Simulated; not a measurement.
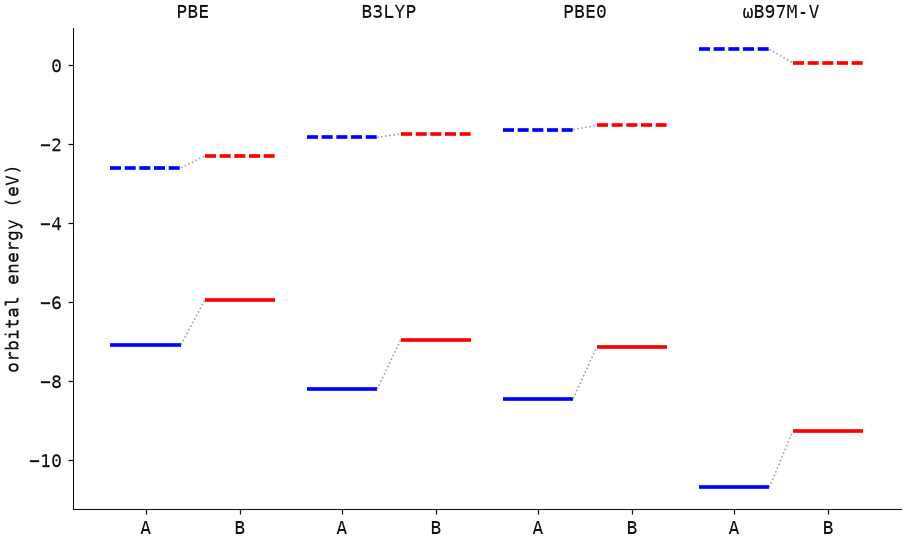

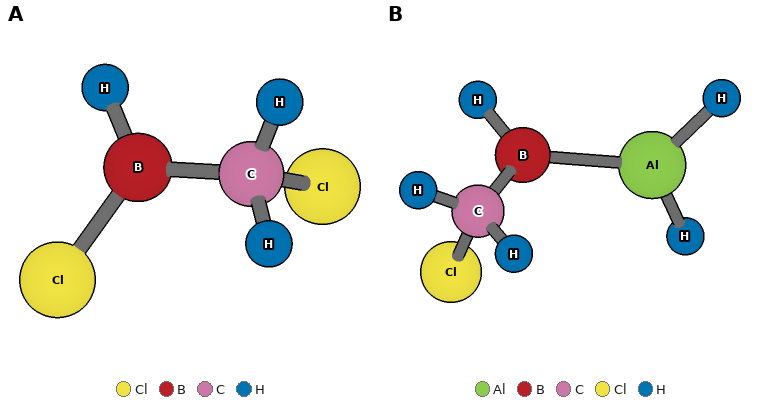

One change: A, CH₃BCl₂ (SMILES ClBCCl), becomes B, CH₅AlBCl (SMILES [AlH2][BH]CCl). Cl on B is replaced by AlH₂. HOMO (solid) and LUMO (dashed) computed in def2-TZVPP at PBE0-D4/def2-TZVP geometries, both minima by their frequencies, gas phase. Empty levels above zero depend strongly on the basis.

**What does the change do to HOMO and LUMO?**

PBE: the HOMO rises by 1.12 eV, the LUMO rises by 0.30 eV, and the separation goes from 4.48 to 3.66 eV. B3LYP: the HOMO rises by 1.25 eV, the LUMO rises by 0.09 eV, and the separation goes from 6.38 to 5.22 eV. PBE0: the HOMO rises by 1.31 eV, the LUMO rises by 0.10 eV, and the separation goes from 6.81 to 5.61 eV. ωB97M-V: the HOMO rises by 1.43 eV, the LUMO falls by 0.34 eV, and the separation goes from 11.09 to 9.33 eV.

**Do the functionals agree on the effect?**

Not on every direction; the HOMO shift lies between 1.12 and 1.43 eV and the LUMO shift between −0.34 and 0.30 eV, while the separations themselves differ by up to 6.6 eV between functionals.

Caveats: one conformer of each flexible molecule.
